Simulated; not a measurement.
**Hf(0001) / 1 layer Zr(0001) / Hf(0001): conductance against the plane-wave cutoff**

A convergence study of Hf(0001) / 1 layer Zr(0001) / Hf(0001) over the plane-wave cutoff.

Main program and level: unnamed code; plane-wave DFT, PBE, PAW files; ballistic transport by layer matching (Landauer), zero bias.

## 1. Starting point

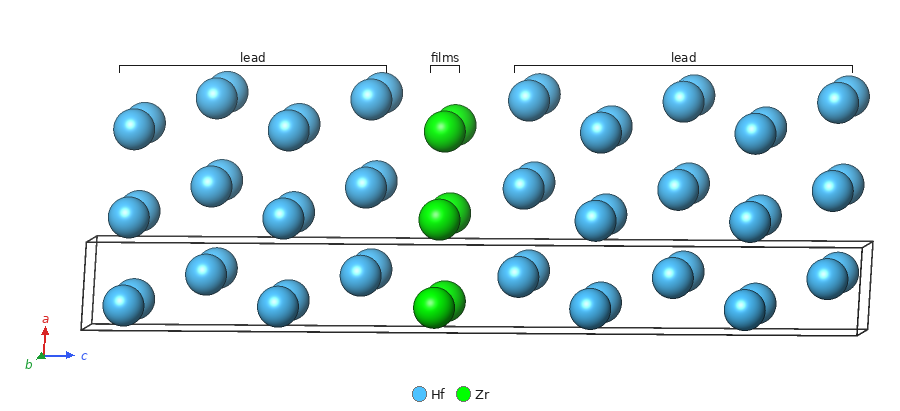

The starting structure, seen from the side, with the c axis across the page (hafnium blue, zirconium green). 3×2×1 cells are drawn.

The cell holds 10 atoms: 9 Hf and 1 Zr. Its edges and angles: a = 3.197 Å, b = 3.197 Å, c = 25.391 Å, α = 90.0°, β = 90.0°, γ = 120.0°. It derives from Hf and Zr. Regions: lead, 9 atoms (9 Hf); films, 1 atom (1 Zr). The structure is stacked along c, and the current runs across the ab planes.

## 2. Rung 1

This rung of a ladder sets the plane-wave cutoff to 150 eV, coarser than advised. Energies from -0.27 to 0.27 eV in steps of 0.036 eV cover the slope of the Fermi function at 300 K, so the program can form a conductance.

File input.yaml:

```yaml
crystal:
  lattice:
    - [3.1967, 0.0, 0.0]
    - [-1.59835, 2.7684234083, 0.0]
    - [0.0, 0.0, 25.3907502685]
  atoms:
    - { symbol: Hf, position: [0.3333333333, 0.6666666667, 0.0497996312] }
    - { symbol: Hf, position: [0.6666666667, 0.3333333333, 0.1493988937] }
    - { symbol: Hf, position: [0.3333333333, 0.6666666667, 0.2489981561] }
    - { symbol: Hf, position: [0.6666666667, 0.3333333333, 0.3485974186] }
    - { symbol: Zr, position: [0.3333333333, 0.6666666667, 0.4502003688] }
    - { symbol: Hf, position: [0.6666666667, 0.3333333333, 0.5518033189] }
    - { symbol: Hf, position: [0.3333333333, 0.6666666667, 0.6514025814] }
    - { symbol: Hf, position: [0.6666666667, 0.3333333333, 0.7510018439] }
    - { symbol: Hf, position: [0.3333333333, 0.6666666667, 0.8506011063] }
    - { symbol: Hf, position: [0.6666666667, 0.3333333333, 0.9502003688] }
kpoints:
  mp_grid: { grid: [11, 11, 2] }
hamiltonian:
  xc: pbe
scf:
  occupations: { method: fermi_dirac, width: 0.1 }
output:
  transmission:
    leads: [[0, 2]]
    kmesh: [18, 18]
    e_range: [-0.27, 0.27]
    de: 0.036
basis:
  ecutwfc: 150
```

Started as:

```bash
dft run input.yaml --threads 4 --pin off --max-ram 8192MiB --backend cpu --events-out ev --progress --plain --runs-dir out
```

Numbers of over 12 decimals in the logs are rounded to 6 here.

What it wrote:

```text
Warning: basis.ecutwfc = 150 eV is below the records' recommended 420 eV, and the density's cutoff is lower with it unless basis.ecutrho_ratio is high enough to keep the records' density cutoff: compare with a run at a higher cutoff
Warning: basis.ecutrho_ratio 4 (ecutrho = 600 eV, dense FFT grid 15×15×108): the grid does not resolve the core-correction charge of Hf (measure 1.09 e/Å^2.5), Zr (0.20); warned from 0.08. The energy and each atom's force then go with where the atoms sit on the grid: [figures from the program's tests cut] If this deck is also warned that a cutoff or its ratio is below what is recommended, mend that before anything be [...]
Engine: dft, aarch64-unknown-linux-gnu
Pseudopotentials: kind: paw
Pseudopotential: Hf, paw, valence charge 26, recommended cutoff 420 eV (normal), Hf.paw
Pseudopotential: Zr, paw, valence charge 12, recommended cutoff 420 eV (normal), Zr.paw
Functional definition: PBE
  parameter kappa = 0.804
  parameter beta = 0.066725
  exchange = pbe_x(kappa = kappa, mu = beta*pi^2/3)
  correlation = pbe_c(beta = beta)
Crystal: 10 atoms, lattice volume = 224.704 Å³
Basis set: ecut = 150 eV, 957 PW (Γ)
Bands: 148, of which v1, the nominal top of the filled ones, is band 123 counted from 1 (122 counted from 0)
Symmetry: 12 space group operations
Space group: P-6m2 (ITA 187), of the structure as read, at distance tolerance 6.1e-5 Å
k-points: 32 of 242 (time reversal used)
Non-local potential: Hf, projectors of the file, l = 0: 3, l = 1: 2, l = 2: 2, l = 3: 3
Non-local potential: Zr, projectors of the file, l = 0: 3, l = 1: 2, l = 2: 2, l = 3: 2
PAW form: soft (Blöchl's): semilocal exchange-correlation on the pseudo side does not see the compensation charge
PAW one-centre angular grid: Hf, 590 points (default); XC on 64 Gauss nodes
PAW one-centre angular grid: Zr, 590 points (default); XC on 64 Gauss nodes
Initial density: superposition of atomic densities (neutral atoms: chi_scale 0, normalization atom), corrected by the library's trained network
Initial wavefunctions: pseudopotential atomic-orbital guess
Functional: x = pbe(κ = 0.804, μ = 0.219515), c = pbe(β = 0.066725)
SCF iter   1: F=—  HF=-145440.927690 eV  |F-HF|=—  |Δ(HF+E_count)|=         —  Δρ=1.99e-1  dr2=5.33e1  ethr=1.77e-3  ⟨swp⟩=3.9  Hψ=12339  notcnv=0  defer=21
preconditioner: auto → Kerker (q_TF=auto, 2.770 Å⁻¹)  [metal: Δε(μ)=0.004 eV  Ē_g=16.804 eV  σ=0.100 eV  W_gap=0.01  n_scr=100 (ndim 8)  ℏωp=37.2 eV  f_vac=0.000  D(μ)=7.92/eV (n_scr^D=74)]
SCF iter   2: F=—  HF=-145375.145472 eV  |F-HF|=—  |Δ(HF+E_count)|=    6.58e1  Δρ=8.88e-2  dr2=1.28e1  ethr=1.77e-3  ⟨swp⟩=2.9  Hψ=10678  notcnv=0  defer=99
SCF iter   3: F=—  HF=-145362.536903 eV  |F-HF|=—  |Δ(HF+E_count)|=    1.26e1  Δρ=1.09e-2  dr2=1.82e0  ethr=1.77e-3  ⟨swp⟩=2.3  Hψ=9297  notcnv=0  defer=99
SCF iter   4: F=—  HF=-145362.670184 eV  |F-HF|=—  |Δ(HF+E_count)|=   1.33e-1  Δρ=5.35e-3  dr2=4.87e-2  ethr=7.42e-4  ⟨swp⟩=2.6  Hψ=9470  notcnv=0  defer=97
SCF iter   5: F=—  HF=-145362.629972 eV  |F-HF|=—  |Δ(HF+E_count)|=   4.02e-2  Δρ=6.24e-4  dr2=1.10e-3  ethr=1.98e-5  ⟨swp⟩=2.1  Hψ=8975  notcnv=0  defer=89
SCF iter   6: F=—  HF=-145362.629501 eV  |F-HF|=—  |Δ(HF+E_count)|=   4.71e-4  Δρ=1.68e-4  dr2=5.07e-5  ethr=4.47e-7  ⟨swp⟩=2.0  Hψ=8580  notcnv=0  defer=89
SCF iter   7: F=—  HF=-145362.629500 eV  |F-HF|=—  |Δ(HF+E_count)|=   1.71e-6  Δρ=3.18e-5  dr2=2.81e-6  ethr=2.06e-8  ⟨swp⟩=2.0  Hψ=8663  notcnv=0  defer=89
SCF iter   8: F=-145362.629499 eV  HF=-145362.629499 eV  |F-HF|=4.57e-8  |Δ(HF+E_count)|=   9.82e-7  Δρ=4.67e-6  dr2=7.36e-8  ethr=4.07e-11  ⟨swp⟩=5.3  Hψ=15519  notcnv=0
SCF 1 converged in 8 iterations: F = -145362.629499 eV  dr2 = 7.36e-8
  greatest PAW one-centre occupation: 1.121 electrons in one spin orbital (limit 2), on the Zr atom at site 4 (counted from 0), in its partial waves of l = 1
transmission: 123 of 1221 steps passed
transmission: 245 of 1221 steps passed
[...]
transmission: 1221 of 1221 steps passed
SCF converged after 8 iterations
Free energy (F): -145362.629499 eV
Harris-Foulkes:  -145362.629499 eV  (|F-HF|=4.57e-8)
Internal energy: -145362.311426 eV  (E = F + TS)
E sigma→0 (E₀):  -145362.470462 eV
Entropy (-TS):   -0.318073 eV (-31.807 meV/atom)
Fermi energy:    19.137143 eV
--- Per-component energies (eV) ---
  E_band       = -1958.748367
  E_kinetic    = 4560.762678
  E_local      = -53867.187906  (includes V_loc(G=0)·N_el)
  E_nonlocal   = -10170.195944
  E_hartree    = 25015.963499
  E_xc         = -2906.676843
  E_vxc        = -2652.837805  (∫ρ·V_xc dr)
  E_paw        = -66397.691677  (= ΣΔE_a)
  E_vpaw       = 10138.791117  (= ΣTr[D̂ρ^β])
  E_aug_tail   = -0.004516  (compensation charges beyond the density's cutoff)
  E_ewald      = -41597.280716
  E_smearing   = -0.318073  (= −TS)
  E_closure    = 0.000000  (closes the sum)
  Σ components = -145362.629499   (vs F -145362.629499, Δ=0.00e0)
--- Band table (eV; the first three rows and the last of 32) ---
  k-point 0: bands = [... 119 lower, 19.9328, 19.9328, 19.9639, 19.9639, 19.9660, 19.9660, 19.9722, 19.9722, ... 21 higher]
  k-point 1: bands = [... 119 lower, 19.9077, 19.9077, 19.9150, 19.9150, 19.9564, 19.9736, 19.9897, 19.9897, ... 21 higher]
  k-point 2: bands = [... 119 lower, 19.6764, 19.6943, 19.6960, 19.7685, 19.7753, 19.7825, 20.0106, 20.0268, ... 21 higher]
  k-point 31: bands = [... 119 lower, 17.8580, 17.9013, 18.0589, 18.1073, 18.9624, 18.9834, 19.1296, 19.1410, ... 21 higher]
--- Transmission ---
  basis      : 31 plane waves across, 33 finite elements along
  points     : 37, standing for a mesh of 18 x 18
  filling    : by the input's occupations and mesh, since the crystals that have channels conduct as metals do. If one of these is a semiconductor, that mesh has misplaced its level
  energies   : 16 from -0.270000 to 0.270000 eV about the Fermi level, 0.036000 eV apart; the leads are filled to 0.000000 eV, and channels, transmission and decay are at 0.018000 eV
  crystal 0  : Hf2, at the sites [0, 2], period 5.0578 Å, over 22.76 Å; its Hamiltonian steps by up to 4.3 meV
    offset         : up to 0.0000 Å between an atom of the period and one for which it stands
    filled         : the energies don't show the level at which it is neutral, so that its conductances can be far off (widen output.transmission.e_range or lay more layers, and without a second SCF fill by fermi_dirac at their temperature on more k-points)
    channels       : 1.237654e0 a spin
    conductance    : 1.0714e15 S/m² at 300 K; may be off by some 0.0 % by where its bands' edges are placed, 8.6 % from the k-mesh
    slowest decay  : 0.0359 /Å at (0.3333, 0.0556)
  junction   : crystal 0 to crystal 0, -0.70 to 19.63 Å
    transmission   : 1.116830e0 a spin
    conductance    : 9.4060e14 S/m² at 300 K (8.8515e14 on every other point, 9.3906e14 on every other energy)
    error estimate : 0.2 % from the energy spacing and 0.3 % from band edges of the leads and from resonances (wavevectors taken as independent; lower de), 9.1 % from the k-mesh, 8.8 % from the steps of its leads' Hamiltonians or their offsets (lay more layers)
    resistance     : 1.3033e-4 Ω µm² beyond half of each lead's own
```

Wall time 24 s (4 threads of Arm Neoverse V2, shared host); peak memory 0.63 GiB.

The run finished; it serves as a test, and its numbers are not taken as the result.

## 3. Rung 2

This rung of a ladder sets the plane-wave cutoff to 200 eV, coarser than advised.

Changes to input.yaml since step 2:

```diff
@@ -29,2 +29,2 @@
 basis:
-  ecutwfc: 150
+  ecutwfc: 200
```

What it wrote:

```text
[...]
Crystal: 10 atoms, lattice volume = 224.704 Å³
Basis set: ecut = 200 eV, 1475 PW (Γ)
Bands: 148, of which v1, the nominal top of the filled ones, is band 123 counted from 1 (122 counted from 0)
Symmetry: 12 space group operations
[...]
k-points: 32 of 242 (time reversal used)
[...]
SCF iter   1: F=—  HF=-145638.132105 eV  |F-HF|=—  |Δ(HF+E_count)|=         —  Δρ=5.13e-2  dr2=3.12e0  ethr=1.77e-3  ⟨swp⟩=3.8  Hψ=12364  notcnv=0  defer=8
[...]
SCF iter   8: F=-145624.294067 eV  HF=-145624.294067 eV  |F-HF|=6.52e-9  |Δ(HF+E_count)|=   1.74e-7  Δρ=2.79e-6  dr2=1.98e-8  ethr=4.07e-11  ⟨swp⟩=5.5  Hψ=10476  notcnv=0
SCF 1 converged in 8 iterations: F = -145624.294067 eV  dr2 = 1.98e-8
[...]
transmission: 134 of 1332 steps passed
transmission: 267 of 1332 steps passed
[...]
transmission: 1332 of 1332 steps passed
SCF converged after 8 iterations
Free energy (F): -145624.294067 eV
[...]
Internal energy: -145623.992745 eV  (E = F + TS)
E sigma→0 (E₀):  -145624.143406 eV
Entropy (-TS):   -0.301322 eV (-30.132 meV/atom)
Fermi energy:    19.114230 eV
[...]
--- Band table (eV; the first three rows and the last of 32) ---
  k-point 0: bands = [... 119 lower, 19.8869, 19.9647, 19.9647, 20.0439, 20.0439, 20.0586, 20.0586, 20.0810, ... 21 higher]
  k-point 1: bands = [... 119 lower, 19.7906, 19.8921, 19.9612, 19.9612, 20.0269, 20.0269, 20.0963, 20.0963, ... 21 higher]
  k-point 2: bands = [... 119 lower, 19.5004, 19.6273, 19.7062, 19.7109, 19.8353, 19.8742, 20.1491, 20.1973, ... 21 higher]
  k-point 31: bands = [... 119 lower, 17.7950, 17.8492, 18.0231, 18.1059, 18.9249, 18.9437, 19.0751, 19.1280, ... 21 higher]
--- Transmission ---
  basis      : 37 plane waves across, 36 finite elements along
  points     : 37, standing for a mesh of 18 x 18
[...]
filled         : 77.0 meV over the level at which it is neutral
    channels       : 7.592593e-1 a spin
[...]
slowest decay  : 0.0454 /Å at (0.2222, 0.1667)
  junction   : crystal 0 to crystal 0, -0.70 to 19.63 Å
    transmission   : 6.480646e-1 a spin
[...]
resistance     : 2.5064e-4 Ω µm² beyond half of each lead's own
```

It took 29 s on 4 threads; peak memory 0.73 GiB.

The run finished; it serves as a test, and its numbers are not taken as the result.

## 4. Rung 3

This rung of a ladder sets the plane-wave cutoff to 250 eV, coarser than advised.

Changes to input.yaml since step 3:

```diff
@@ -29,2 +29,2 @@
 basis:
-  ecutwfc: 200
+  ecutwfc: 250
```

What it wrote:

```text
[...]
Crystal: 10 atoms, lattice volume = 224.704 Å³
Basis set: ecut = 250 eV, 1931 PW (Γ)
Bands: 148, of which v1, the nominal top of the filled ones, is band 123 counted from 1 (122 counted from 0)
Symmetry: 12 space group operations
[...]
k-points: 32 of 242 (time reversal used)
[...]
SCF iter   1: F=—  HF=-145670.065564 eV  |F-HF|=—  |Δ(HF+E_count)|=         —  Δρ=1.21e-2  dr2=2.88e-1  ethr=1.77e-3  ⟨swp⟩=3.8  Hψ=12351  notcnv=0  defer=13
[...]
SCF iter   9: F=-145667.674582 eV  HF=-145667.674582 eV  |F-HF|=2.47e-8  |Δ(HF+E_count)|=   3.46e-8  Δρ=1.87e-6  dr2=2.82e-8  ethr=4.07e-11  ⟨swp⟩=5.4  Hψ=10069  notcnv=0
SCF 1 converged in 9 iterations: F = -145667.674582 eV  dr2 = 2.82e-8
[...]
transmission: 148 of 1480 steps passed
transmission: 296 of 1480 steps passed
[...]
transmission: 1480 of 1480 steps passed
SCF converged after 9 iterations
Free energy (F): -145667.674582 eV
[...]
Internal energy: -145667.384624 eV  (E = F + TS)
E sigma→0 (E₀):  -145667.529603 eV
Entropy (-TS):   -0.289958 eV (-28.996 meV/atom)
Fermi energy:    19.197437 eV
[...]
--- Band table (eV; the first three rows and the last of 32) ---
  k-point 0: bands = [... 119 lower, 19.8532, 20.0987, 20.0987, 20.1900, 20.1900, 20.2102, 20.2102, 20.2343, ... 21 higher]
  k-point 1: bands = [... 119 lower, 19.9304, 20.0418, 20.0927, 20.0927, 20.1709, 20.1709, 20.2372, 20.2372, ... 21 higher]
  k-point 2: bands = [... 119 lower, 19.5455, 19.7535, 19.8400, 19.8501, 19.9788, 20.0207, 20.2823, 20.3248, ... 21 higher]
  k-point 31: bands = [... 119 lower, 17.8722, 17.9161, 18.0914, 18.1718, 18.9726, 18.9905, 19.1617, 19.2138, ... 21 higher]
--- Transmission ---
  basis      : 43 plane waves across, 40 finite elements along
  points     : 37, standing for a mesh of 18 x 18
[...]
filled         : 5.1 meV under the level at which it is neutral
    channels       : 6.851852e-1 a spin
[...]
slowest decay  : 0.0596 /Å at (0.1111, 0.1111)
  junction   : crystal 0 to crystal 0, -0.70 to 19.63 Å
    transmission   : 6.051613e-1 a spin
[...]
resistance     : 2.2276e-4 Ω µm² beyond half of each lead's own
```

The job ended after 33 s (4 threads; peak memory 0.86 GiB).

The run finished; it serves as a test, and its numbers are not taken as the result.

## 5. Rung 4

This rung of a ladder sets the plane-wave cutoff to 300 eV, coarser than advised.

Changes to input.yaml since step 4:

```diff
@@ -29,2 +29,2 @@
 basis:
-  ecutwfc: 250
+  ecutwfc: 300
```

What it wrote:

```text
[...]
Crystal: 10 atoms, lattice volume = 224.704 Å³
Basis set: ecut = 300 eV, 2669 PW (Γ)
Bands: 148, of which v1, the nominal top of the filled ones, is band 123 counted from 1 (122 counted from 0)
Symmetry: 12 space group operations
[...]
k-points: 32 of 242 (time reversal used)
[...]
SCF iter   1: F=—  HF=-145675.583337 eV  |F-HF|=—  |Δ(HF+E_count)|=         —  Δρ=3.66e-3  dr2=1.36e-1  ethr=1.77e-3  ⟨swp⟩=3.6  Hψ=12748  notcnv=0  defer=8
[...]
SCF iter   8: F=-145675.458460 eV  HF=-145675.458460 eV  |F-HF|=3.11e-8  |Δ(HF+E_count)|=   5.07e-8  Δρ=3.59e-6  dr2=4.36e-8  ethr=4.07e-11  ⟨swp⟩=6.2  Hψ=13245  notcnv=0
SCF 1 converged in 8 iterations: F = -145675.458460 eV  dr2 = 4.36e-8
[...]
transmission: 145 of 1443 steps passed
transmission: 289 of 1443 steps passed
[...]
transmission: 1443 of 1443 steps passed
SCF converged after 8 iterations
Free energy (F): -145675.458460 eV
[...]
Internal energy: -145675.167596 eV  (E = F + TS)
E sigma→0 (E₀):  -145675.313028 eV
Entropy (-TS):   -0.290864 eV (-29.086 meV/atom)
Fermi energy:    19.254495 eV
[...]
--- Band table (eV; the first three rows and the last of 32) ---
  k-point 0: bands = [... 119 lower, 19.9348, 20.1511, 20.1511, 20.2367, 20.2367, 20.2604, 20.2604, 20.2868, ... 21 higher]
  k-point 1: bands = [... 119 lower, 19.9795, 20.0901, 20.1471, 20.1471, 20.2229, 20.2229, 20.2862, 20.2862, ... 21 higher]
  k-point 2: bands = [... 119 lower, 19.6036, 19.8072, 19.8911, 19.9013, 20.0276, 20.0688, 20.3361, 20.3803, ... 21 higher]
  k-point 31: bands = [... 119 lower, 17.9344, 17.9740, 18.1487, 18.2275, 19.0426, 19.0592, 19.2269, 19.2753, ... 21 higher]
--- Transmission ---
  basis      : 55 plane waves across, 39 finite elements along
  points     : 37, standing for a mesh of 18 x 18
[...]
filled         : 20.7 meV under the level at which it is neutral
    channels       : 6.851852e-1 a spin
[...]
slowest decay  : 0.0561 /Å at (0.1111, 0.1111)
  junction   : crystal 0 to crystal 0, -0.70 to 19.63 Å
    transmission   : 5.949011e-1 a spin
[...]
resistance     : 2.0543e-4 Ω µm² beyond half of each lead's own
```

Elapsed: 40 s, on 4 threads; peak memory 1 GiB; 2.1 min of CPU time.

The run finished; it serves as a test, and its numbers are not taken as the result.

## 6. Rung 5

This rung of a ladder sets the plane-wave cutoff to 360 eV, coarser than advised.

Changes to input.yaml since step 5:

```diff
@@ -29,2 +29,2 @@
 basis:
-  ecutwfc: 300
+  ecutwfc: 360
```

What it wrote:

```text
[...]
Crystal: 10 atoms, lattice volume = 224.704 Å³
Basis set: ecut = 360 eV, 3427 PW (Γ)
Bands: 148, of which v1, the nominal top of the filled ones, is band 123 counted from 1 (122 counted from 0)
Symmetry: 12 space group operations
[...]
k-points: 32 of 242 (time reversal used)
[...]
SCF iter   1: F=—  HF=-145676.214095 eV  |F-HF|=—  |Δ(HF+E_count)|=         —  Δρ=3.39e-3  dr2=1.30e-1  ethr=1.77e-3  ⟨swp⟩=3.8  Hψ=13244  notcnv=0  defer=16
[...]
SCF iter   9: F=-145676.212479 eV  HF=-145676.212480 eV  |F-HF|=4.19e-9  |Δ(HF+E_count)|=   2.87e-8  Δρ=1.22e-6  dr2=5.16e-9  ethr=4.07e-11  ⟨swp⟩=6.3  Hψ=12594  notcnv=0
SCF 1 converged in 9 iterations: F = -145676.212479 eV  dr2 = 5.16e-9
[...]
transmission: 148 of 1480 steps passed
transmission: 296 of 1480 steps passed
[...]
transmission: 1480 of 1480 steps passed
SCF converged after 9 iterations
Free energy (F): -145676.212479 eV
[...]
Internal energy: -145675.921318 eV  (E = F + TS)
E sigma→0 (E₀):  -145676.066899 eV
Entropy (-TS):   -0.291161 eV (-29.116 meV/atom)
Fermi energy:    19.267839 eV
[...]
--- Band table (eV; the first three rows and the last of 32) ---
  k-point 0: bands = [... 119 lower, 19.9545, 20.1655, 20.1655, 20.2499, 20.2499, 20.2737, 20.2737, 20.3004, ... 21 higher]
  k-point 1: bands = [... 119 lower, 19.9918, 20.1023, 20.1615, 20.1615, 20.2363, 20.2363, 20.2998, 20.2998, ... 21 higher]
  k-point 2: bands = [... 119 lower, 19.6220, 19.8207, 19.9035, 19.9139, 20.0403, 20.0815, 20.3504, 20.3923, ... 21 higher]
  k-point 31: bands = [... 119 lower, 17.9502, 17.9878, 18.1624, 18.2399, 19.0584, 19.0744, 19.2424, 19.2896, ... 21 higher]
--- Transmission ---
  basis      : 61 plane waves across, 40 finite elements along
  points     : 37, standing for a mesh of 18 x 18
[...]
filled         : 24.1 meV under the level at which it is neutral
    channels       : 6.481481e-1 a spin
[...]
slowest decay  : 0.0113 /Å at (0.2222, 0.2222)
  junction   : crystal 0 to crystal 0, -0.70 to 19.63 Å
    transmission   : 5.840137e-1 a spin
[...]
resistance     : 2.0079e-4 Ω µm² beyond half of each lead's own
```

The job ended after 54 s (4 threads; peak memory 1.2 GiB; 3 min of CPU time).

The run finished; it serves as a test, and its numbers are not taken as the result.

(Continued in part 2 of 2.)

[Logs are printed without paths, hosts, clocks, repeated set-up lines and the standing remarks that a program may print on its own settings, such as how far it seeks lower states.]

[Hosts, paths, dates, database ids (printed as entryN), source tags and the programs' standing remarks are cut or masked in the printed files.]
